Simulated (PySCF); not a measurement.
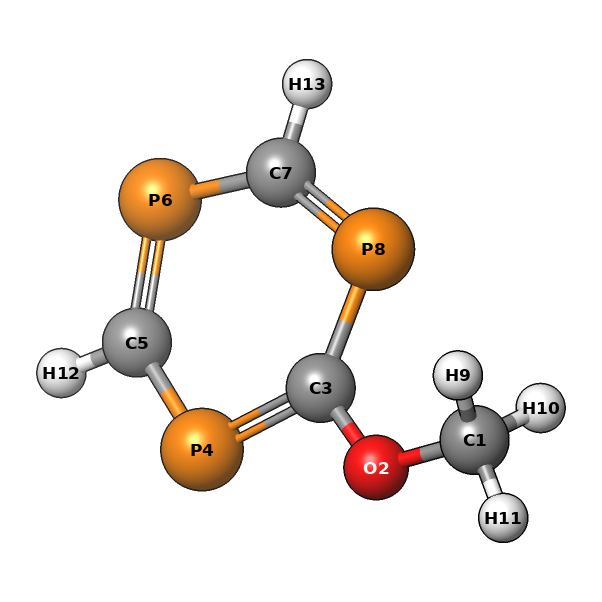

The computed structure is the end point of a PBE0-D3(BJ)/def2-SVP optimisation. No frequency run is at hand to confirm it as a minimum. Method: B3LYP/pcJ-1 indirect spin-spin coupling, non-relativistic, gas phase (PySCF 2.14.0). Isotopes: 13C, 1H, 17O, 31P.

Give the spin–spin coupling constants of these pairs, with the number of bonds between them: P4/C5, P6/C7, O2/P4, O2/P8, P4/H12, P4/P6, P4/P8, P6/P8, P8/H13, C1/P8, C1/P4, C3/P6.

| pair | bonds apart | J (Hz) |
| --- | --- | --- |
| P4, C5 | 1 | −83.4 |
| P6, C7 | 1 | −88.1 |
| O2, P4 | 2 | −88.9 |
| O2, P8 | 2 | 3.4 |
| P4, H12 | 2 | 44.2 |
| P4, P6 | 2 | −13.9 |
| P4, P8 | 2 | 23.1 |
| P6, P8 | 2 | −22.2 |
| P8, H13 | 2 | 47.3 |
| C1, P8 | 3 | 39.2 |
| C1, P4 | 3 | 10.3 |
| C3, P6 | 3 | 30.3 |

Time and hardware: the B3LYP/pcJ-1 indirect spin-spin coupling run behind this (13 atoms in its input) took 2.5 min on one thread of Arm Neoverse N1, with a peak memory of 1.2 GiB. The host was shared with other jobs, which can slow a run.
